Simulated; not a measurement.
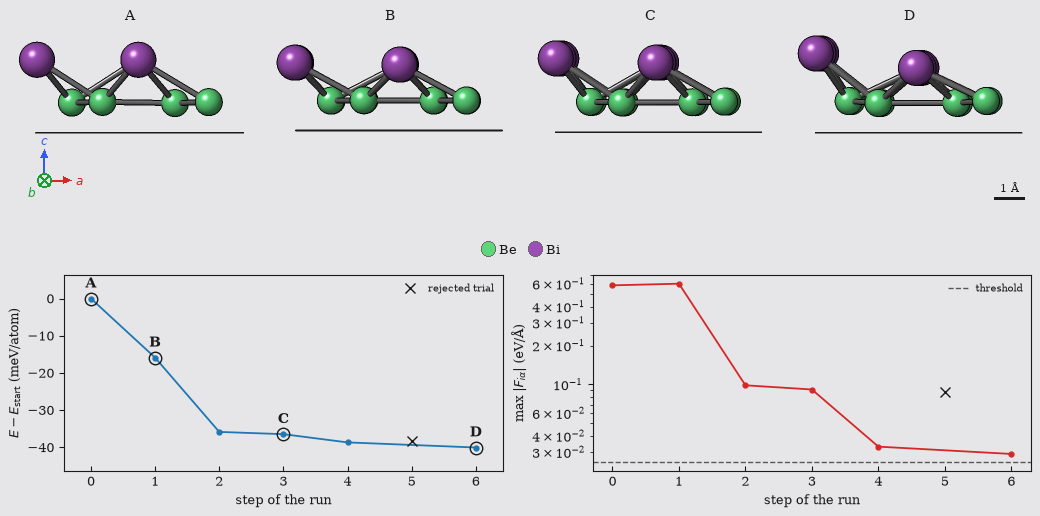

Frames of a relaxation of a free-standing layer of Be$_{2}$Bi (a generated structure, set up in P1) (coarse preliminary run), marked on the history of the run. The picture is a ball-and-stick view of the 1 × 2 repeat of the cell, outlined in the plane, without the vacuum, seen along the b axis.

All numbers below come from an electronic-structure code, DFT PBE, scalar-relativistic, plane waves, PAW. Set-up: plane-wave cutoff 420 eV; k-point mesh 6 × 6 × 1; occupations gaussian; smearing width 0.2 eV; no spin polarisation; cell and atoms relaxed; force threshold 0.025 eV/Å; at most 60 steps.

> Describe the path.

The run was cut off at its time limit before the relaxation converged, so the last structure is only a point on the way. Over 5 accepted moves (6 points after the start) the energy falls by 40.0 meV per atom. Largest force component: 0.58 eV/Å at the start, 0.029 eV/Å at the end. The line search rejected the trial step at point 5 of the run. A Bi atom moves most relative to the cell and the layer's centre: 0.28 Å at 12° to the normal (−c side). By element the largest moves are Bi 0.28 Å, Be 0.15 Å. In the plane the drawn cell goes a 8.209 → 7.843 Å (−4.5 %), b 8.029 → 7.751 Å (−3.5 %). Among the contacts that change: Be–Be 2.382 → 2.120 Å, Be–Bi 2.812 → 2.617 Å, Be–Be 2.431 → 2.618 Å, Be–Bi 2.782 → 2.617 Å. Bond angles that change, for instance: Be–Bi–Be 116.2° → 129.4°, Be–Bi–Be 115.5° → 103.4°, Be–Bi–Be 97.9° → 86.7°. From step 0 to 1: a Bi atom moves most (0.20 Å), energy −15.9 meV per atom. From step 1 to 3: a Bi atom moves most (0.15 Å), energy −20.6 meV per atom. From step 3 to 6: a Bi atom moves most (0.18 Å), energy −3.6 meV per atom.

```json
{"step": "0", "E − E(0), meV/atom": "0.00", "largest force component, eV/Å": "0.5839", "note": ""}
{"step": "1", "E − E(0), meV/atom": "-15.89", "largest force component, eV/Å": "0.6014", "note": ""}
{"step": "2", "E − E(0), meV/atom": "-35.86", "largest force component, eV/Å": "0.0986", "note": ""}
{"step": "3", "E − E(0), meV/atom": "-36.46", "largest force component, eV/Å": "0.0915", "note": ""}
{"step": "4", "E − E(0), meV/atom": "-38.68", "largest force component, eV/Å": "0.0331", "note": ""}
{"step": "5", "E − E(0), meV/atom": "-38.28", "largest force component, eV/Å": "0.0868", "note": "rejected"}
{"step": "6", "E − E(0), meV/atom": "-40.05", "largest force component, eV/Å": "0.0291", "note": ""}
```

Run time: the PBE cell relaxation behind this (6 atoms in its input) was stopped at its time limit after 5 min of wall time on one thread of Arm Neoverse V2, with a peak memory of 0.81 GiB. The command was `dft run input.yaml --threads 1 --pin off --max-ram 2048MiB --backend cpu --events-out ev --progress --plain --runs-dir out`. The host was shared, so the time is rough. The program was a development build.
